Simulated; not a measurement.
# Al on Al(111): molecular dynamics

Aim: see how the atoms of the slab or sheet move when hot. The start is relaxed first. Runs: 220 steps of 2 fs under a Langevin thermostat at 300 K; 300 steps of 2 fs under a Langevin thermostat at 600 K. The slab cell is 2×2, 3 layers thick, and the adsorbate is set down on it by hand.

Method: DFT PBEsol, plane waves, PAW, scalar-relativistic, no spin polarisation.

## (1) The starting structure

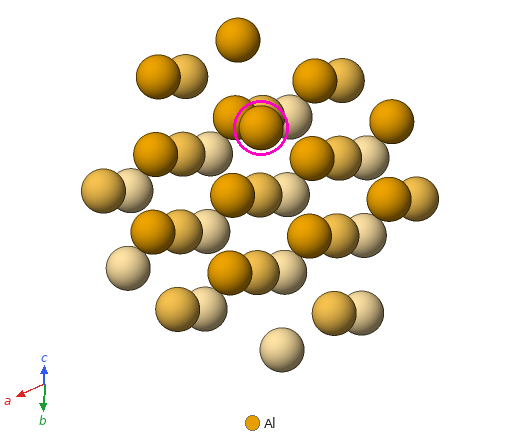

Start, viewed from above, slightly tilted; aluminium amber. Each atom of the cell is drawn once, at one copy chosen for all pictures, so bonds across the cell's faces may be missing, with copies of the slab's atoms added to fill out the patch; deeper layers are paler. Ringed: Al13.

Structure file:

```xyz
13
Lattice="5.7276 0.0000 0.0000 2.8638 4.9602 0.0000 0.0000 0.0000 17.6765" Properties=species:S:1:pos:R:3 pbc="T T T"
Al    1.4319    0.8267    1.0000
Al    4.2957    0.8267    1.0000
Al    2.8638    3.3068    1.0000
Al    5.7276    3.3068    1.0000
Al    0.0000    1.6534    3.3383
Al    2.8638    1.6534    3.3383
Al    1.4319    4.1335    3.3383
Al    4.2957    4.1335    3.3383
Al    0.0000    0.0000    5.6765
Al    2.8638    0.0000    5.6765
Al    1.4319    2.4801    5.6765
Al    4.2957    2.4801    5.6765
Al    4.2782    4.1831    7.5565
```

## (2) Preparing the start

Input file input.yaml:

```yaml
crystal:
  lattice:
    - [5.727565, 0.0, 0.0]
    - [2.863782, 4.960217, 0.0]
    - [0.0, 0.0, 17.676537]
  atoms:
    - { symbol: Al, position: [0.1666667, 0.1666667, 0.0565722] }
    - { symbol: Al, position: [0.6666667, 0.1666667, 0.0565722] }
    - { symbol: Al, position: [0.1666667, 0.6666667, 0.0565722] }
    - { symbol: Al, position: [0.6666667, 0.6666667, 0.0565722] }
    - { symbol: Al, position: [-0.1666667, 0.3333333, 0.1888531] }
    - { symbol: Al, position: [0.3333333, 0.3333333, 0.1888531] }
    - { symbol: Al, position: [-0.1666667, 0.8333333, 0.1888531] }
    - { symbol: Al, position: [0.3333333, 0.8333333, 0.1888531] }
    - { symbol: Al, position: [0.0, 0.0, 0.321134] }
    - { symbol: Al, position: [0.5, 0.0, 0.321134] }
    - { symbol: Al, position: [0.0, 0.5, 0.321134] }
    - { symbol: Al, position: [0.5, 0.5, 0.321134] }
    - { symbol: Al, position: [0.3252905, 0.8433268, 0.4274897] }
basis:
  ecutwfc: 420.0
kpoints:
  mp_grid: { grid: [3, 3, 1] }
hamiltonian:
  xc: pbesol
scf:
  occupations: { method: fermi_dirac, width: 0.15 }
  lower_state_search: "off"
relax:
  f_tol: 0.08
  max_steps: 25
  adjacent_minimum: "off"
  constraints: [{ sites: [0, 1, 2, 3] }]
```

Launch:

```
dft run input.yaml --threads 1 --pin off --max-ram 3072MiB --backend cpu --events-out ev --progress --plain --runs-dir out
```

Standard output:

```text
Warning: RAYON_NUM_THREADS=1 ignored (pool sized by the plan → 1); use --threads N
band count auto-derived: 35 (N_el = 39.0; filled up to band 20; 33 by the electrons, moments and atoms)
Engine: dft, aarch64-unknown-linux-gnu
Pseudopotentials: kind: paw
Pseudopotential: Al, paw, valence charge 3, recommended cutoff 420 eV (normal), Al.paw
Functional definition: PBEsol
  exchange = pbesol_x
  correlation = pbesol_c
Crystal: 13 atoms, lattice volume = 502.190 Å³
Basis set: ecut = 420 eV, 9851 PW (Γ), exchange–correlation on 80×80×240 points (8 copies of the dense FFT grid, shifted against one another)
Bands: 35, of which v1, the nominal top of the filled ones, is band 20 counted from 1 (19 counted from 0)
Symmetry: 1 space group operations
Space group: P1 (ITA 1), of the structure as read, at distance tolerance 7.9e-5 Å
k-points: 5 of 9 (time reversal used)
Non-local potential: Al, projectors of the file, l = 0: 2, l = 1: 2, l = 2: 1
PAW form: soft (Blöchl's): semilocal exchange-correlation on the pseudo side does not see the compensation charge
PAW frozen core: Al, regenerated for the run's functional, and the local potential with it (the file was generated under x = pbe(κ = 0.804, μ = 0.2195149727645171), c = pbe(β = 0.06672455060314922))
PAW one-centre angular grid: Al, 110 points (default); XC on 64 Gauss nodes
Initial density: superposition of atomic densities (neutral atoms: chi_scale 0, normalization atom), corrected by the library's trained network
Initial wavefunctions: pseudopotential atomic-orbital guess
Functional: x = pbesol(κ = 0.804, μ = 0.12345679012345678), c = pbesol(β = 0.046)
SCF iter   1: F=—  HF=-6815.298232 eV  |F-HF|=—  |Δ(HF+E_count)|=         —  Δρ=2.05e-3  dr2=1.73e-1  ethr=1.77e-3  ⟨swp⟩=14.2  Hψ=1244  notcnv=0  defer=1
preconditioner: auto → LDOS  [metal: Δε(μ)=0.726 eV  Ē_g=6.400 eV  σ=0.150 eV  W_gap=0.50  n_scr=52 (ndim 8)  ℏωp=10.3 eV  f_vac=0.405  D(μ)=5.42/eV (n_scr^D=24)  β→1.0]
SCF iter   2: F=—  HF=-6815.289682 eV  |F-HF|=—  |Δ(HF+E_count)|=   8.55e-3  Δρ=1.12e-3  dr2=2.83e-2  ethr=4.44e-4  ⟨swp⟩=3.4  Hψ=318  notcnv=0
SCF iter   3: F=—  HF=-6815.286295 eV  |F-HF|=—  |Δ(HF+E_count)|=   3.39e-3  Δρ=2.31e-4  dr2=1.40e-3  ethr=7.26e-5  ⟨swp⟩=2.6  Hψ=319  notcnv=0
SCF iter   4: F=—  HF=-6815.286175 eV  |F-HF|=—  |Δ(HF+E_count)|=   1.20e-4  Δρ=5.25e-5  dr2=3.11e-5  ethr=3.60e-6  ⟨swp⟩=2.2  Hψ=283  notcnv=0
iter 5 did not close the SCF: its close was put off for the readings that it lacked (scf_convergence_deferred on its scf_iter line)
SCF iter   5: F=-6815.286186 eV  HF=-6815.286186 eV  |F-HF|=3.46e-7  |Δ(HF+E_count)|=   1.09e-5  Δρ=1.39e-5  dr2=2.07e-6  ethr=7.97e-8  ⟨swp⟩=2.2  Hψ=269  notcnv=0
SCF iter   6: F=-6815.286187 eV  HF=-6815.286187 eV  |F-HF|=1.11e-7  |Δ(HF+E_count)|=   4.27e-7  Δρ=5.17e-6  dr2=3.31e-7  ethr=5.32e-9  ⟨swp⟩=1.6  Hψ=523  notcnv=0
SCF 1 converged in 6 iterations: F = -6815.286187 eV  dr2 = 3.31e-7
relax step   1: F+E_penalty+E_count = -6815.28618668 eV  Δ(F+E_penalty+E_count) = +0.000e0 eV  max|allowed force component| = 1.491e0 eV/Å  Δτ_max = 0.0000 Å  (6 SCF iters, dr2 threshold 1.00e-4 eV, accepted)
Initial density: handed on by an earlier stage of this run
Initial wavefunctions: those handed on with the density
iter 1 solved again at ethr=1.22e-3 eV; its pass at ethr=3.10e-3 eV (dr2=4.76e-1 eV) is discarded
SCF iter   1: F=—  HF=-6815.541309 eV  |F-HF|=—  |Δ(HF+E_count)|=         —  Δρ=3.28e-3  dr2=4.60e-1  ethr=1.22e-3  ⟨swp⟩=1.2  Hψ=780  notcnv=0
preconditioner: auto → LDOS  [insulator: Δε(μ)=0.821 eV  Ē_g=6.406 eV  σ=0.150 eV  W_gap=0.56  n_scr=52 (ndim 8)  ℏωp=10.3 eV  f_vac=0.404  D(μ)=5.58/eV (n_scr^D=24)  ε∞_Penn≈3.6  β→1.0]
SCF iter   2: F=—  HF=-6815.521290 eV  |F-HF|=—  |Δ(HF+E_count)|=   2.00e-2  Δρ=2.92e-3  dr2=2.12e-1  ethr=1.18e-3  ⟨swp⟩=2.2  Hψ=311  notcnv=0
SCF iter   3: F=—  HF=-6815.486422 eV  |F-HF|=—  |Δ(HF+E_count)|=   3.49e-2  Δρ=4.15e-4  dr2=7.19e-3  ethr=5.42e-4  ⟨swp⟩=2.4  Hψ=315  notcnv=0
SCF iter   4: F=—  HF=-6815.485377 eV  |F-HF|=—  |Δ(HF+E_count)|=   1.05e-3  Δρ=7.20e-5  dr2=7.34e-5  ethr=1.84e-5  ⟨swp⟩=2.2  Hψ=297  notcnv=0
SCF iter   5: F=-6815.485373 eV  HF=-6815.485374 eV  |F-HF|=8.54e-7  |Δ(HF+E_count)|=   2.84e-6  Δρ=2.82e-5  dr2=6.33e-6  ethr=1.88e-7  ⟨swp⟩=4.8  Hψ=522  notcnv=0
SCF 2 converged in 5 iterations: F = -6815.485373 eV  dr2 = 6.33e-6
relax step   2: F+E_penalty+E_count = -6815.48537307 eV  Δ(F+E_penalty+E_count) = -1.992e-1 eV  max|allowed force component| = 4.384e-1 eV/Å  Δτ_max = 0.1184 Å  (5 SCF iters, dr2 threshold 1.00e-4 eV, accepted)
SCF iter   1: F=—  HF=-6815.509804 eV  |F-HF|=—  |Δ(HF+E_count)|=         —  Δρ=9.33e-4  dr2=1.72e-2  ethr=2.86e-3  ⟨swp⟩=3.4  Hψ=420  notcnv=0
preconditioner: auto → LDOS  [insulator: Δε(μ)=0.794 eV  Ē_g=6.365 eV  σ=0.150 eV  W_gap=0.52  n_scr=52 (ndim 8)  ℏωp=10.3 eV  f_vac=0.399  D(μ)=5.58/eV (n_scr^D=24)  ε∞_Penn≈3.6  β→1.0]
SCF iter   2: F=—  HF=-6815.508825 eV  |F-HF|=—  |Δ(HF+E_count)|=   9.79e-4  Δρ=6.56e-4  dr2=1.58e-2  ethr=4.42e-5  ⟨swp⟩=2.0  Hψ=307  notcnv=0
SCF iter   3: F=—  HF=-6815.507145 eV  |F-HF|=—  |Δ(HF+E_count)|=   1.68e-3  Δρ=9.68e-5  dr2=8.89e-5  ethr=4.05e-5  ⟨swp⟩=2.0  Hψ=247  notcnv=0
SCF iter   4: F=—  HF=-6815.507212 eV  |F-HF|=—  |Δ(HF+E_count)|=   6.69e-5  Δρ=2.60e-5  dr2=1.66e-5  ethr=3.08e-8  ⟨swp⟩=5.2  Hψ=608  notcnv=0
SCF iter   5: F=-6815.507211 eV  HF=-6815.507211 eV  |F-HF|=1.17e-7  |Δ(HF+E_count)|=   1.46e-6  Δρ=6.37e-6  dr2=2.73e-7  ethr=3.08e-8  ⟨swp⟩=4.0  Hψ=496  notcnv=0
SCF 3 converged in 5 iterations: F = -6815.507211 eV  dr2 = 2.73e-7
relax step   3: F+E_penalty+E_count = -6815.50721096 eV  Δ(F+E_penalty+E_count) = -2.184e-2 eV  max|allowed force component| = 6.672e-2 eV/Å  Δτ_max = 0.0914 Å  (5 SCF iters, dr2 threshold 1.20e-5 eV, accepted)
iter 1 solved again at ethr=7.37e-10 eV; its pass at ethr=3.10e-3 eV (dr2=2.88e-7 eV) is discarded
SCF iter   1: F=—  HF=-6815.507154 eV  |F-HF|=—  |Δ(HF+E_count)|=         —  Δρ=6.37e-6  dr2=2.87e-7  ethr=7.37e-10  ⟨swp⟩=3.0  Hψ=491  notcnv=0
preconditioner: auto → LDOS  [insulator: Δε(μ)=0.791 eV  Ē_g=6.367 eV  σ=0.150 eV  W_gap=0.52  n_scr=52 (ndim 8)  ℏωp=10.3 eV  f_vac=0.399  D(μ)=5.56/eV (n_scr^D=24)  ε∞_Penn≈3.6  β→1.0]
SCF iter   2: F=—  HF=-6815.507211 eV  |F-HF|=—  |Δ(HF+E_count)|=   5.74e-5  Δρ=2.56e-6  dr2=1.25e-7  ethr=7.37e-10  ⟨swp⟩=2.0  Hψ=287  notcnv=0
SCF iter   3: F=-6815.507211 eV  HF=-6815.507211 eV  |F-HF|=2.07e-10  |Δ(HF+E_count)|=   1.40e-8  Δρ=9.13e-7  dr2=6.93e-9  ethr=2.56e-10  ⟨swp⟩=5.0  Hψ=509  notcnv=0
SCF 4 converged in 3 iterations: F = -6815.507211 eV  dr2 = 6.93e-9
relax step   4: F+E_penalty+E_count = -6815.50721108 eV  Δ(F+E_penalty+E_count) = -1.125e-7 eV  max|allowed force component| = 6.674e-2 eV/Å  Δτ_max = 0.0000 Å  (3 SCF iters, accepted)
SCF converged after 3 iterations
Free energy (F): -6815.507211 eV
Harris-Foulkes:  -6815.507211 eV  (|F-HF|=2.07e-10)
Internal energy: -6815.100952 eV  (E = F + TS)
E sigma→0 (E₀):  -6815.304082 eV
Entropy (-TS):   -0.406259 eV (-31.251 meV/atom)
Fermi energy:    0.842308 eV
--- Per-component energies (eV) ---
  E_band       = -117.115624
  E_kinetic    = 280.241079
  E_local      = -4458.994583  (includes V_loc(G=0)·N_el)
  E_nonlocal   = 138.638857
  E_hartree    = 2167.697309
  E_xc         = -502.084937
  E_vxc        = -365.559500  (∫ρ·V_xc dr)
  E_paw        = -5910.899170  (= ΣΔE_a)
  E_vpaw       = -46.836202  (= ΣTr[D̂ρ^β])
  E_aug_tail   = -0.000032  (compensation charges beyond the density's cutoff)
  E_ewald      = 1470.051717
  E_core_change = 0.248807  (= ΣΔE_core)
  E_smearing   = -0.406259  (= −TS)
  E_closure    = -0.000000  (closes the sum)
  Σ components = -6815.507211   (vs F -6815.507211, Δ=0.00e0)
--- Forces (eV/Å), atoms counted from 1 ---
  atom   1  Al     0.00042552    -0.13522296     0.02037221
  atom   2  Al    -0.00096973     0.00296432     0.01684245
  atom   3  Al     0.11865821     0.06680557     0.01848967
  atom   4  Al    -0.11878453     0.06737077     0.01749388
  atom   5  Al    -0.01616935    -0.00908082    -0.02736078
  atom   6  Al     0.01734882    -0.00984212    -0.02631855
  atom   7  Al    -0.00007380     0.01597428    -0.02963543
  atom   8  Al    -0.00006338     0.00020926    -0.04275136
  atom   9  Al     0.04035850    -0.01758181    -0.01128361
  atom  10  Al    -0.04370682    -0.01688019    -0.00947045
  atom  11  Al    -0.00085637     0.00256072     0.01511216
  atom  12  Al    -0.00226852     0.04734123    -0.00822134
  atom  13  Al     0.00610090    -0.01461660     0.06674113
  max |Σ_I F_I| component: 9.96e-6 eV/Å
--- Relaxed structure (4 steps of the walk, 4 accepted, 0 SCFs on fresh bases) ---
  F+E_penalty+E_count = -6815.50721108 eV   max|allowed force component| = 6.674e-2 eV/Å
  atoms:
    - { symbol: Al, position: [0.16666669999999997, 0.1666667, 0.056572199999999996] }
    - { symbol: Al, position: [0.6666666999999998, 0.1666667, 0.056572199999999996] }
    - { symbol: Al, position: [0.16666669999999995, 0.6666666999999998, 0.056572199999999996] }
    - { symbol: Al, position: [0.6666666999999997, 0.6666666999999998, 0.056572199999999996] }
    - { symbol: Al, position: [-0.165708947962721, 0.3352540293498047, 0.18725132484044862] }
    - { symbol: Al, position: [0.3303366133643663, 0.335157834421398, 0.18731092143176284] }
    - { symbol: Al, position: [-0.16549500449264978, 0.8306794848134899, 0.1871281214029558] }
    - { symbol: Al, position: [0.3330411214351788, 0.8337169425250402, 0.18796436621503826] }
    - { symbol: Al, position: [-0.01456311118567891, 0.006677579221795347, 0.3163413291230873] }
    - { symbol: Al, position: [0.5078869726696701, 0.006094448563922274, 0.31662973337669137] }
    - { symbol: Al, position: [0.0013225070213102874, 0.49830467736743606, 0.3238599459593856] }
    - { symbol: Al, position: [0.5065729859981649, 0.48743917001224824, 0.3172117333968109] }
    - { symbol: Al, position: [0.3282249522738402, 0.8397935627868522, 0.4325845147390292] }
```

It took 21 s on 1 thread of Arm Neoverse V1, shared host; peak memory 0.49 GiB.

Relaxation path:

```
step  energy from step 1 (eV/cell)  largest force component (eV/Å)
   1                        0.0000                          1.4906
   2                       -0.1992                          0.4384
   3                       -0.2210                          0.0667
   4                       -0.2210                          0.0667
```

Step 1 is the start. Step 4 solves the same geometry again. 4 atoms are held fixed.

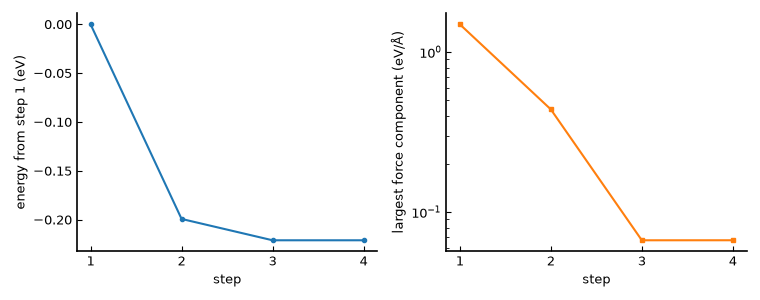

How energy and force went from step to step.

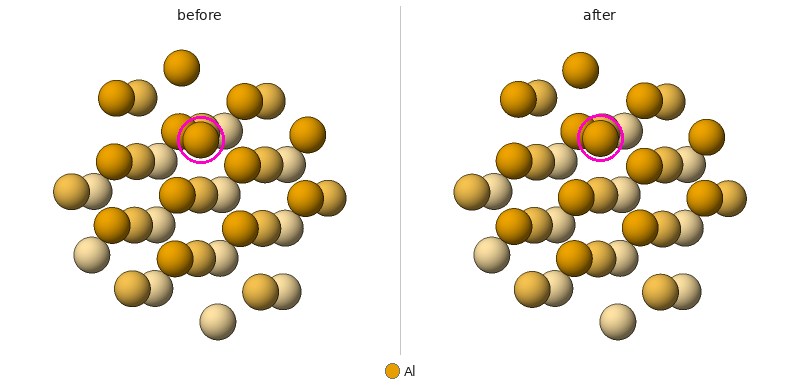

The structure before (left) and after (right), drawn at the same scale. Each atom of the cell is drawn once, at one copy chosen for all pictures, so bonds across the cell's faces may be missing, with copies of the slab's atoms added to fill out the patch; deeper layers are paler.

The atom that moved most is Al9, by 0.11 Å.

[end of part 1 of 3]
